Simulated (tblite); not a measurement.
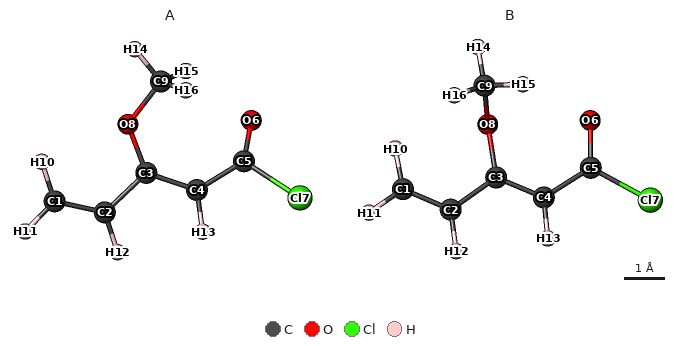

Two geometries of C6H7ClO2, drawn at one scale. One is the start of a relaxation, the other its converged end. A ball-and-stick model, seen at a tilt.

Theory: tblite 0.8.0, GFN2-xTB geometry optimisation, gas phase. 

Q: Which geometry has the lower energy?

A: Structure A is the relaxed one. The energy falls by 0.679 eV in 146 geometry steps. The largest move after the best rigid fit is that of H16, 1.83 Å. By element the largest moves are H 1.83 Å, Cl 0.81 Å, O 0.77 Å, C 0.45 Å. Some distances before and after: C3–O8 1.409 → 1.330 Å, C5–Cl7 1.732 → 1.797 Å, C5–O6 1.248 → 1.195 Å, C3–C4 1.319 → 1.367 Å. Among the angles between lasting bonds that change: C4–C3–O8 120.7° → 129.5°, C4–C5–O6 123.8° → 131.7°, C4–C5–Cl7 118.0° → 110.3°. Groups turn about C3–O8 by about 85°, C4–C5 by about 25°.
